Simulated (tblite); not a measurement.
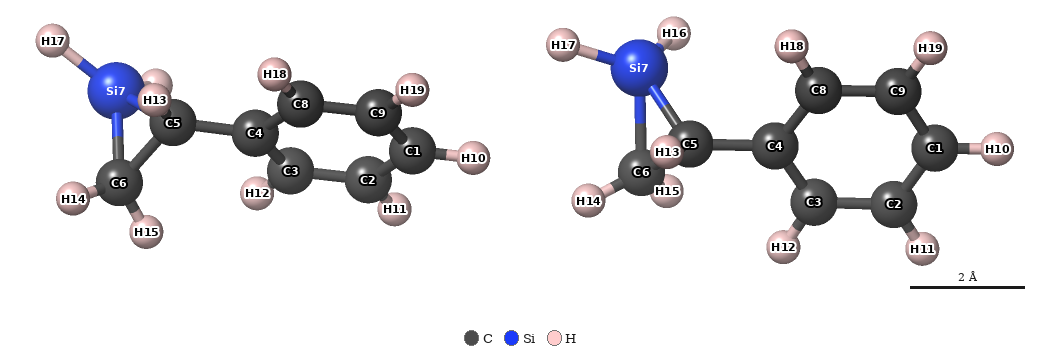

Two geometries of C8H10Si, drawn at one scale. One is the start of a relaxation, the other its converged end. Style: ball-and-stick. Shown at a tilt.

These are results of tblite, GFN2-xTB geometry optimisation, gas phase, not measurements. 

Q: Which geometry has the lower energy?

A: The left one is the relaxed one. The atom that moves furthest after the best rigid fit is H15 (1.23 Å). By element the largest moves are H 1.23 Å, Si 0.75 Å, C 0.67 Å. Near-neighbour distances that change, for instance: C5–Si7 1.865 → 1.908 Å, C4–C5 1.509 → 1.467 Å, C5–C6 1.501 → 1.539 Å, Si7–H16 1.487 → 1.450 Å. Among the angles between lasting bonds that change: C6–Si7–H16 108.5° → 118.8°, C6–Si7–H17 109.0° → 118.3°, Si7–C6–H15 113.7° → 120.8°. Groups turn about C4–C5 by about 60°. After 104 geometry steps the energy has fallen by 0.450 eV.

The GFN2-xTB geometry optimisation behind this (19 atoms in its input) took 1.6 s on one thread of AMD EPYC 7R43, with a peak memory of 0.18 GiB. The host was shared with other jobs.
